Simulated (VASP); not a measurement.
# Band-structure run, with input and output: GaBAs₂ (part 1 of 2)

The run: band-structure run of GaBAs₂ (P1, 16 atoms in the cell). Method and program: Kohn-Sham DFT of a periodic cell, LDA, VASP PAW LDA potentials, recommended, no spin polarisation (VASP 6.6.1).

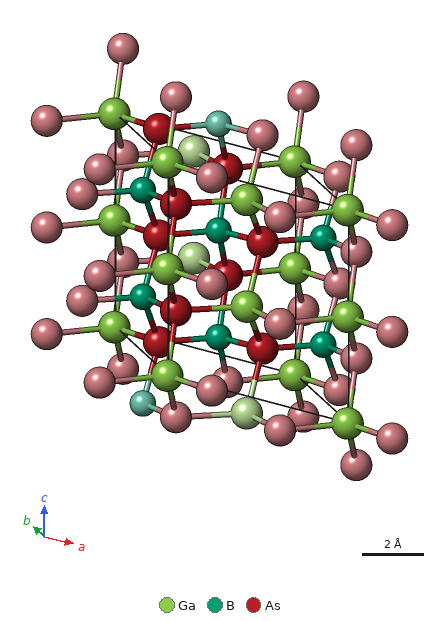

Fig. 1: The structure as given in the input (ball-and-stick view of the cell of the calculation, seen slightly off an axis; neighbours outside the cell are drawn fainter). Near neighbours in the crystal (not all of them lie inside the picture): Ga has 4 As at 2.36 to 2.41 Å; B has 4 As at 2.05 to 2.16 Å; As has 1 B at 2.05 Å and 3 Ga at 2.36 to 2.39 Å; As has 3 B at 2.07 to 2.16 Å and 1 Ga at 2.41 Å; As has 2 B at 2.07 to 2.14 Å and 2 Ga at 2.38 to 2.40 Å.

### INCAR
```
ALGO = Normal
EDIFF = 1E-6
ENCUT = 300
GGA = CA
ISIF = 2
ISMEAR = 0
KPAR = 2
LASPH = T
LCHARG = F
LREAL = F
LWAVE = F
NBANDS = 66
NELM = 100
PREC = Accurate
SIGMA = 0.02
```

### KPOINTS
```
k-points
0
Gamma
  2 2 2
```

### KPOINTS_OPT
```
path XGY,LGZ,NGM,RG
10
line-mode
reciprocal
 0.0000000000  0.0000000000 -0.5000000000  X
 0.0000000000  0.0000000000  0.0000000000  G

 0.0000000000  0.0000000000  0.0000000000  G
 0.0000000000  0.5000000000  0.0000000000  Y

 0.0000000000  0.5000000000 -0.5000000000  L
 0.0000000000  0.0000000000  0.0000000000  G

 0.0000000000  0.0000000000  0.0000000000  G
 0.5000000000 -0.5000000000  0.0000000000  Z

 0.5000000000 -0.5000000000 -0.5000000000  N
 0.0000000000  0.0000000000  0.0000000000  G

 0.0000000000  0.0000000000  0.0000000000  G
 0.5000000000  0.0000000000  0.0000000000  M

 0.5000000000  0.0000000000 -0.5000000000  R
 0.0000000000  0.0000000000  0.0000000000  G
```

### POSCAR
```
GaBAs2                                  
1.0
    2.5383157927      5.1169783722      2.5792432033
   -2.5783143598     -2.5779271586      5.2383295545
    5.1634838765     -5.1608649450      0.0009323646
  Ga              B               As            
     4     4     8
Direct
     0.9915758890523868    0.9944202606167940    0.4975424963899741
     0.5087713105028269    0.2539134652232285    0.8780640613611795
     0.9915758890523868    0.9944202606167940    0.9975424963899742
     0.5087713105028269    0.2539134652232285    0.3780640613611796
     0.0093684152451748    0.5157182822615445    0.7526596112728112
     0.0093684152451748    0.5157182822615445    0.2526596112728112
     0.4921480361309313    0.7308001108715342    0.6228409510218262
     0.4921480361309313    0.7308001108715342    0.1228409510218261
     0.1068860317342662    0.2220473474223391    0.7763656360307541
     0.1068860317342662    0.2220473474223391    0.2763656360307546
     0.1429663062086224    0.6665013760149439    0.5352915993247362
     0.6598456413236544    0.4697948047822088    0.6657335421506850
     0.5884383698021375    0.8968043528074072    0.8965021024480336
     0.1429663062086224    0.6665013760149439    0.0352915993247362
     0.6598456413236544    0.4697948047822088    0.1657335421506849
     0.5884383698021375    0.8968043528074072    0.3965021024480334
```

Machine: 8 threads of Intel Xeon (Sapphire Rapids), 128 GiB of memory available, shared host.

Launched with:
```bash
cat potpaw_LDA.64/Ga_d/POTCAR potpaw_LDA.64/B/POTCAR potpaw_LDA.64/As/POTCAR > POTCAR
mpirun -np 8 vasp_std > vasp.out
```

### OSZICAR
```
N       E                     dE             d eps       ncg     rms          rms(c)
DAV:   1     0.743280659922E+03    0.74328E+03   -0.31785E+04  1152   0.138E+03
DAV:   2     0.384955115212E+02   -0.70479E+03   -0.66814E+03  1240   0.387E+02
DAV:   3    -0.818077380307E+02   -0.12030E+03   -0.11488E+03  1280   0.136E+02
DAV:   4    -0.906231435389E+02   -0.88154E+01   -0.86878E+01  1440   0.367E+01
DAV:   5    -0.908678886723E+02   -0.24475E+00   -0.24338E+00  1408   0.611E+00    0.113E+01
DAV:   6    -0.881561187512E+02    0.27118E+01   -0.46705E+00  1632   0.148E+01    0.578E+00
DAV:   7    -0.878077213155E+02    0.34840E+00   -0.20626E+00  1328   0.410E+00    0.228E+00
DAV:   8    -0.877459072059E+02    0.61814E-01   -0.16370E-01  1464   0.230E+00    0.577E-01
DAV:   9    -0.877451611396E+02    0.74607E-03   -0.25009E-02  1432   0.143E+00    0.170E-01
DAV:  10    -0.877450842929E+02    0.76847E-04   -0.41774E-03  1492   0.756E-01    0.697E-02
[... 76 further cycles ...]
DAV:   9    -0.350457596009E+04   -0.35031E-06      992
       N       E                     dE             ncg
DAV:   1     0.474996791157E+04    0.13318E+03      840
DAV:   2     0.560994568257E+03   -0.41890E+04      920
DAV:   3    -0.182401905312E+03   -0.74340E+03     1000
DAV:   4    -0.233766265004E+03   -0.51364E+02     1016
DAV:   5    -0.236156584030E+03   -0.23903E+01     1104
DAV:   6    -0.236219388441E+03   -0.62804E-01     1140
DAV:   7    -0.236221175383E+03   -0.17869E-02     1176
DAV:   8    -0.236221195800E+03   -0.20417E-04     1108
DAV:   9    -0.236221196264E+03   -0.46434E-06      808
```

### Parts of OUTCAR
```
EDIFF = 1E-6
   ENCUT = 300
   GGA = CA
   ISIF = 2
   ISMEAR = 0
   LASPH = T
   LREAL = F
   NELM = 100
   PREC = Accurate

 ion  position               nearest neighbor table
   1  0.992  0.994  0.498-  10 2.36   9 2.37  16 2.40  11 2.41
   2  0.509  0.254  0.878-  15 2.38  12 2.38   9 2.39  13 2.40
   3  0.992  0.994  0.998-   9 2.36  10 2.37  13 2.40  14 2.41
   4  0.509  0.254  0.378-  12 2.38  15 2.38  10 2.39  16 2.40
   5  0.009  0.516  0.753-   9 2.05  12 2.07  14 2.15  11 2.16
   6  0.009  0.516  0.253-  10 2.05  15 2.07  11 2.15  14 2.16
   7  0.492  0.731  0.623-  11 2.07  12 2.08  13 2.14  16 2.14
   8  0.492  0.731  0.123-  14 2.07  15 2.08  16 2.14  13 2.14
   9  0.107  0.222  0.776-   5 2.05   3 2.36   1 2.37   2 2.39
  10  0.107  0.222  0.276-   6 2.05   1 2.36   3 2.37   4 2.39
  11  0.143  0.667  0.535-   7 2.07   6 2.15   5 2.16   1 2.41
  12  0.660  0.470  0.666-   5 2.07   7 2.08   4 2.38   2 2.38
  13  0.588  0.897  0.897-   7 2.14   8 2.14   3 2.40   2 2.40
  14  0.143  0.667  0.035-   8 2.07   5 2.15   6 2.16   3 2.41
  15  0.660  0.470  0.166-   6 2.07   8 2.08   2 2.38   4 2.38
  16  0.588  0.897  0.397-   8 2.14   7 2.14   1 2.40   4 2.40

  LATTYP: Found a triclinic cell.
 ALAT       =     8.2196608673
 B/A-ratio  =     0.7764652380
 C/A-ratio  =     0.8881652753
 COS(alpha) =     0.0000829881
 COS(beta)  =     0.2216900284
 COS(gamma) =     0.6578067222

  Lattice vectors:

 A1 = (   0.0399985671,  -2.5390512136,  -7.8175727578)
 A2 = (   2.5783143598,   2.5779271586,  -5.2383295545)
 A3 = (   5.1634838765,  -5.1608649450,   0.0009323646)

Analysis of symmetry for initial positions (statically):
=====================================================================
 Subroutine PRICEL returns following result:

  LATTYP: Found a triclinic cell.
 ALAT       =     6.2692867843
 B/A-ratio  =     0.5822366729
 C/A-ratio  =     1.0180234453
 COS(alpha) =     0.0000829881
 COS(beta)  =     0.1556214793
 COS(gamma) =     0.2916633970

  Lattice vectors:

 A1 = (   5.1200577310,   2.5365458997,   2.5797093856)
 A2 = (   2.5817419383,  -2.5804324725,   0.0004661823)
 A3 = (   2.5783143598,   2.5779271586,  -5.2383295545)

   2 primitive cells build up your supercell.

 Routine SETGRP: Setting up the symmetry group for a
 triclinic supercell.

 Subroutine GETGRP returns: Found  1 space group operations
 (whereof  1 operations were pure point group operations)
 out of a pool of  2 trial point group operations.

The static configuration has the point symmetry C_1 .

Analysis of symmetry for dynamics (positions and initial velocities):
=====================================================================
 Subroutine PRICEL returns following result:

  LATTYP: Found a triclinic cell.
 ALAT       =     6.2692867843
 B/A-ratio  =     0.5822366729
 C/A-ratio  =     1.0180234453
 COS(alpha) =     0.0000829881
 COS(beta)  =     0.1556214793
 COS(gamma) =     0.2916633970

  Lattice vectors:

 A1 = (   5.1200577310,   2.5365458997,   2.5797093856)
 A2 = (   2.5817419383,  -2.5804324725,   0.0004661823)
 A3 = (   2.5783143598,   2.5779271586,  -5.2383295545)

   2 primitive cells build up your supercell.

 Routine SETGRP: Setting up the symmetry group for a
 triclinic supercell.

 Subroutine GETGRP returns: Found  1 space group operations
 (whereof  1 operations were pure point group operations)
 out of a pool of  2 trial point group operations.

The dynamic configuration has the point symmetry C_1 .

 Subroutine INISYM returns: Found  1 space group operations
 (whereof  1 operations are pure point group operations),
 and found     2 'primitive' translations

----------------------------------------------------------------------------------------

                                     Primitive cell

  volume of cell :     137.8424

  direct lattice vectors                    reciprocal lattice vectors
     5.120057731  2.536545900  2.579709386     0.098053676  0.098120877  0.096550182
     2.581741938 -2.580432473  0.000466182     0.144640302 -0.242826966 -0.048309687
     2.578314360  2.577927159 -5.238329555     0.048301164  0.048299776 -0.143356981

  length of vectors
     6.269286784  3.650208679  6.382280932     0.169009371  0.286739565  0.158798913

  position of ions in fractional coordinates (direct lattice)
     0.991575889  0.003509104  0.005579739
     0.508771311  0.247356812  0.746086535
     0.009368415  0.495950807  0.484281718
     0.492148036  0.753533866  0.269199889
     0.106886032  0.445845240  0.777952653
     0.142966306  0.927616892  0.333498624
     0.659845641  0.671621443  0.530205195
     0.588438370  0.204565835  0.103195647

  ion indices of the primitive-cell ions
   primitive index   ion index
                 1           1
                 2           4
                 3           6
                 4           7
                 5          10
                 6          11
                 7          12
                 8          16

----------------------------------------------------------------------------------------

 KPOINTS: k-points

Automatic generation of k-mesh.
 Grid dimensions read from file:
 generate k-points for:    2    2    2

 Generating k-lattice:

  Cartesian coordinates                     Fractional coordinates (reciprocal lattice)
     0.049026838  0.049060438  0.048275091     0.500000000  0.000000000  0.000000000
    -0.024150582 -0.024149888  0.071678490    -0.000000000  0.500000000  0.000000000
     0.060673494 -0.036176522  0.012060124     0.000000000 -0.000000000  0.500000000

  Length of vectors
     0.084504686  0.079399457  0.071662126

  Shift w.r.t. Gamma in fractional coordinates (k-lattice)
     0.000000000  0.000000000  0.000000000

 Subroutine IBZKPT returns following result:
 ===========================================

 Found      8 irreducible k-points:

 Following reciprocal coordinates:
            Coordinates               Weight
  0.000000  0.000000  0.000000      1.000000
  0.500000  0.000000  0.000000      1.000000
 -0.000000  0.500000 -0.000000      1.000000
  0.500000  0.500000 -0.000000      1.000000
  0.000000 -0.000000  0.500000      1.000000
  0.500000  0.000000  0.500000      1.000000
  0.000000  0.500000  0.500000      1.000000
  0.500000  0.500000  0.500000      1.000000
   k-points           NKPTS =      8   k-points in BZ     NKDIM =      8   number of bands    NBANDS=     68
   number of dos      NEDOS =    301   number of ions     NIONS =     16
   total plane-waves  NPLWV =  54432
   dimension x,y,z NGX =    36 NGY =   36 NGZ =   42
   dimension x,y,z NGXF=    72 NGYF=   72 NGZF=   84
   ions per type =               4   4   8
   NGX,Y,Z   is equivalent  to a cutoff of   9.55,  9.38,  9.56 a.u.
   NGXF,Y,Z  is equivalent  to a cutoff of  19.10, 18.75, 19.13 a.u.
 SYSTEM =  unknown system
   PREC   = accura    normal or accurate (medium, high low for compatibility)
   ISTART =      0    job   : 0-new  1-cont  2-samecut
   ICHARG =      2    charge: 1-file 2-atom 10-const
   ISPIN  =      1    spin polarized calculation?
   LNONCOLLINEAR =      F non collinear calculations
   LSORBIT =      F    spin-orbit coupling
   LASPH  =      T    aspherical Exc in radial PAW
   ENCUT  =  300.0 eV  22.05 Ry    4.70 a.u.   8.85  9.01 10.31*2*pi/ulx,y,z
   NELM   =    100;   NELMIN=  2; NELMDL= -5     # of ELM steps
   EDIFF  = 0.1E-05   stopping-criterion for ELM
   LREAL  =      F    real-space projection
   EDIFFG = 0.1E-04   stopping-criterion for IOM
   NSW    =      0    number of steps for IOM
   IBRION =     -1    ionic relax: 0-MD 1-quasi-New 2-CG
   NFREE  =      0    steps in history (QN), initial steepest desc. (CG)
   ISIF   =      2    stress and relaxation
   ISYM   =      2    0-nonsym 1-usesym 2-fastsym
   POTIM  = 0.5000    time-step for ionic-motion
   TEBEG  =    0.0;   TEEND  =   0.0 temperature during run
   PSTRESS=    0.0 pullay stress
   NELECT =     104.0000    total number of electrons
   NUPDOWN=      -1.0000    fix difference up-down
   EMIN   =  10.00;   EMAX   =-10.00  energy-range for DOS
   EFERMI =   0.00;   METHOD = LEGACY
   ISMEAR =     0;   SIGMA  =   0.02  broadening in eV -4-tet -1-fermi 0-gaus
   EFERMI_NEDOS =   21; number of points for ismear=-14 and -15
   IALGO  =     38    algorithm
   IMIX   =      4    mixing-type and parameters
     AMIX     =   0.40;   BMIX     =  1.00
     AMIX_MAG =   1.60;   BMIX_MAG =  1.00
  volume/ion in A,a.u.               =      17.23       116.28
  Fermi-wavevector in a.u.,A,eV,Ry     =   1.182901  2.235358 19.038012  1.399254
  Thomas-Fermi vector in A             =   2.319146
   LORBIT       =      0    0 simple, 1 ext, 2 COOP (PROOUT), +10 PAW based schemes
   GGA     = CA    functional components
   LHFCALC =     F    Hartree Fock is set to
   AEXX    =    0.0000 exact exchange contribution
   IVDW    =     0    specifies the selected vdW correction
   LEPSILON=     F    determine dielectric tensor
   LRPA    =     F    only Hartree local field effects (RPA)
 non-spin polarized calculation
 Gauss-broadening in eV      SIGMA  =   0.02
  energy-cutoff  :      300.00
  volume of cell :      275.68
 maximum number of plane-waves:      3277
 NGX is ok and might be reduce to    36
   NGX = 17   NGY = 19   NGZ = 21

 number of electron     104.0000087 magnetization

 Free energy of the ion-electron system (eV)
  ---------------------------------------------------
  ext. energy  EPLUGINS =         0.00000000
  ---------------------------------------------------
  free energy    TOTEN  =       -87.74517181 eV

  energy without entropy =      -87.74517181  energy(sigma->0) =      -87.74517181

 E-fermi :   5.7946     XC(G=0): -10.5186     alpha+bet :-11.3206

 val. band max:        5.6683079257   @ k =   0.0000   0.0000   0.0000
 cond. band min:       6.1758467709   @ k =   0.5000   0.0000   0.0000
 fundamental gap:      0.5075388452
 Fermi energy:         5.7945814198

 k-point     1 :       0.0000    0.0000    0.0000
  band No.  band energies     occupation
      1      -9.9179      2.00000
      2      -9.9016      2.00000
      3      -9.8789      2.00000
      4      -9.8563      2.00000
      5      -9.8281      2.00000
      6      -9.8058      2.00000
      7      -9.7754      2.00000
      8      -9.7717      2.00000
      9      -9.7688      2.00000
     10      -9.7625      2.00000
     11      -9.7501      2.00000
     12      -9.7353      2.00000
     13      -9.7274      2.00000
     14      -9.7159      2.00000
     15      -9.7131      2.00000
     16      -9.7040      2.00000
     17      -9.6987      2.00000
     18      -9.6911      2.00000
     19      -9.6875      2.00000
     20      -9.6822      2.00000
     21      -9.0188      2.00000
     22      -6.8749      2.00000
     23      -6.6232      2.00000
     24      -6.5933      2.00000
     25      -6.2882      2.00000
     26      -6.0933      2.00000
     27      -5.8852      2.00000
     28      -5.5420      2.00000
     29      -2.6192      2.00000
     30      -2.5229      2.00000
     31      -1.9080      2.00000
     32      -1.7245      2.00000
     33      -1.6627      2.00000
     34      -1.3261      2.00000
     35      -1.0905      2.00000
     36       0.3339      2.00000
     37       0.4293      2.00000
     38       0.9225      2.00000
     39       1.1881      2.00000
     40       1.2096      2.00000
     41       1.5360      2.00000
     42       1.6592      2.00000
     43       1.8944      2.00000
     44       1.9314      2.00000
     45       2.2831      2.00000
     46       2.8980      2.00000
     47       3.3836      2.00000
     48       3.7440      2.00000
     49       4.4899      2.00000
     50       5.1185      2.00000
     51       5.2103      2.00000
     52       5.6683      2.00000
     53       6.3095      0.00000
     54       6.8938      0.00000
     55       7.4109      0.00000
     56       7.6635      0.00000
     57       8.0373      0.00000
     58       8.3433      0.00000
     59       8.6035      0.00000
     60       8.6216      0.00000
     61       8.6988      0.00000
     62       8.7432      0.00000
     63       8.8119      0.00000
     64       9.5680      0.00000

 k-point     2 :       0.5000    0.0000    0.0000
  band No.  band energies     occupation
      1      -9.9182      2.00000
      2      -9.9003      2.00000
      3      -9.8789      2.00000
      4      -9.8698      2.00000
      5      -9.8281      2.00000
      6      -9.8119      2.00000
      7      -9.7754      2.00000
      8      -9.7740      2.00000
      9      -9.7670      2.00000
     10      -9.7623      2.00000
     11      -9.7511      2.00000
     12      -9.7355      2.00000
     13      -9.7271      2.00000
     14      -9.7164      2.00000
     15      -9.7159      2.00000
     16      -9.7081      2.00000
     17      -9.6932      2.00000
     18      -9.6874      2.00000
     19      -9.6871      2.00000
     20      -9.6822      2.00000
     21      -8.1638      2.00000
     22      -8.1032      2.00000
     23      -6.8828      2.00000
     24      -6.6126      2.00000
     25      -6.4710      2.00000
     26      -5.8865      2.00000
     27      -5.5399      2.00000
     28      -5.5252      2.00000
     29      -2.6375      2.00000
     30      -2.5438      2.00000
     31      -2.5280      2.00000
     32      -1.6545      2.00000
     33      -1.3247      2.00000
     34      -1.0796      2.00000
     35       0.3198      2.00000
     36       0.3319      2.00000
     37       0.4337      2.00000
     38       0.6166      2.00000
     39       1.1797      2.00000
     40       1.3945      2.00000
     41       1.5386      2.00000
     42       1.6663      2.00000
     43       1.9086      2.00000
     44       2.1296      2.00000
     45       2.8988      2.00000
     46       3.0676      2.00000
     47       3.3793      2.00000
     48       3.7271      2.00000
     49       4.1353      2.00000
     50       4.3693      2.00000
     51       4.7527      2.00000
     52       5.1312      2.00000
     53       6.1758      0.00000
     54       6.6483      0.00000
     55       6.7283      0.00000
     56       7.2980      0.00000
     57       7.6123      0.00000
     58       8.0530      0.00000
     59       8.3422      0.00000
     60       8.5946      0.00000
     61       8.7995      0.00000
     62       9.0260      0.00000
     63       9.5254      0.00000
     64       9.5590      0.00000
```

Timing: the LDA band structure behind this (16 atoms in its input) took 96 s of wall time on 8 MPI ranks of Intel Xeon Platinum 8488C (Sapphire Rapids). The machine was shared, so the time is rough.
